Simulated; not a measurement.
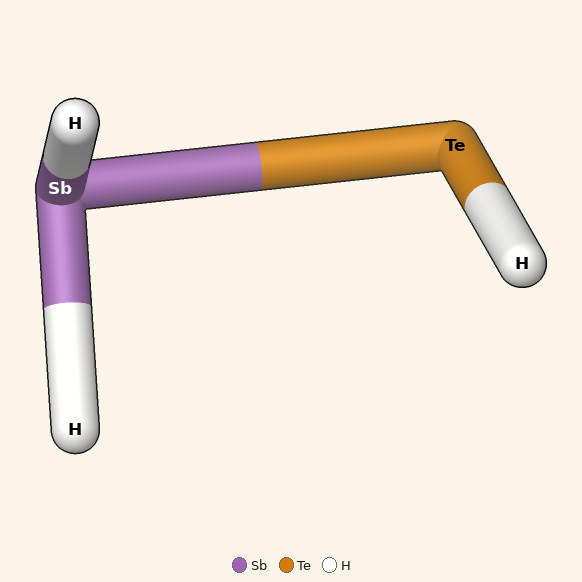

Starting geometry of the run.

Input:

```yaml
crystal:
  periodic: [false, false, false]
  atoms:
    - {symbol: Sb, position_ang: [-0.747029, -0.990333, -0.532086]}
    - {symbol: Te, position_ang: [0.189948, 1.569333, -0.994585]}
    - {symbol: H, position_ang: [-1.197521, -0.689541, 1.088438]}
    - {symbol: H, position_ang: [0.764378, -1.608461, -0.029183]}
    - {symbol: H, position_ang: [1.040024, 1.645401, 0.426117]}
basis:
  gaussian: {orbitals: def2-SVP}
hamiltonian: {xc: {name: BLYP}, dispersion: d4}
md: {timestep: 0.5 fs, n_steps: 20, ensemble: nvt_langevin, temperature: 1000, initial_velocities: maxwell_boltzmann, friction: 0.01, seed: 529}
```

Command:

```sh
dft run in.yaml --threads 2 --pin off --events-out ev --progress --plain --max-ram 4352MiB
```

Result (its end):

```
mean field -13876.13605146 eV, -509.9385943083 hartree, gradient 7.8e-6 eV, S^2 0.000000; 0 other end points of the search recorded, 0 dependent functions left out
the calculation of the forces begins
reference -13876.13634735 eV, -509.9386051819 hartree; 25, 25 occupied and 42, 42 virtual orbitals, 810 factors
md step    19: t =     9.50 fs  T =   630.7 K  F+E_penalty+E_count = -13876.40117498 eV  E_kin = 0.407649 eV  (27 SCF iters, 3 dispersion substeps)
these checks for a lower state are left out or cut short: starts, cluster_reference, orbital_swaps, neighbouring_geometries, increment
810 factors; their error is unknown
mean field -13876.12748096 eV, -509.9382793481 hartree, gradient 7.7e-6 eV, S^2 0.000000; 0 other end points of the search recorded, 0 dependent functions left out
the calculation of the forces begins
reference -13876.12777669 eV, -509.9382902160 hartree; 25, 25 occupied and 42, 42 virtual orbitals, 810 factors
810 factors; their error is unknown
mean field -13876.12748096 eV, -509.9382793481 hartree, gradient 7.5e-6 eV, S^2 0.000000; 1 other end points of the search recorded, 0 dependent functions left out
the calculation of the forces begins
reference -13876.12777669 eV, -509.9382902160 hartree; 25, 25 occupied and 42, 42 virtual orbitals, 810 factors
md step    20: t =    10.00 fs  T =   569.8 K  F+E_penalty+E_count = -13876.39306875 eV  E_kin = 0.368278 eV  (26 SCF iters, 3 dispersion substeps)
Total energy: -13876.39336448 eV, -509.9480503873 hartree
Atom 0 at    -0.753143    -0.992022    -0.524639 Å, force     0.251664    -0.557408     1.116982 eV/Å
Atom 1 at     0.193639     1.576348    -1.014473 Å, force     1.030523     0.241913     0.343434 eV/Å
Atom 2 at    -0.821051    -0.185947     1.089066 Å, force    -0.239515    -0.935385    -0.421156 eV/Å
Atom 3 at     0.836964    -1.816989    -0.067753 Å, force    -0.756361     0.540441    -0.310549 eV/Å
Atom 4 at     1.114956     1.098644     0.399150 Å, force    -0.286311     0.710440    -0.728711 eV/Å
Dipole moment:    -0.135312    -0.165373    -0.030370 e Å
```

Self-consistency was reached.

Timing: the run behind this (5 atoms in its input) needed 16 s on 2 threads of Arm Neoverse V2. The host was shared with other jobs. The program was a development build.
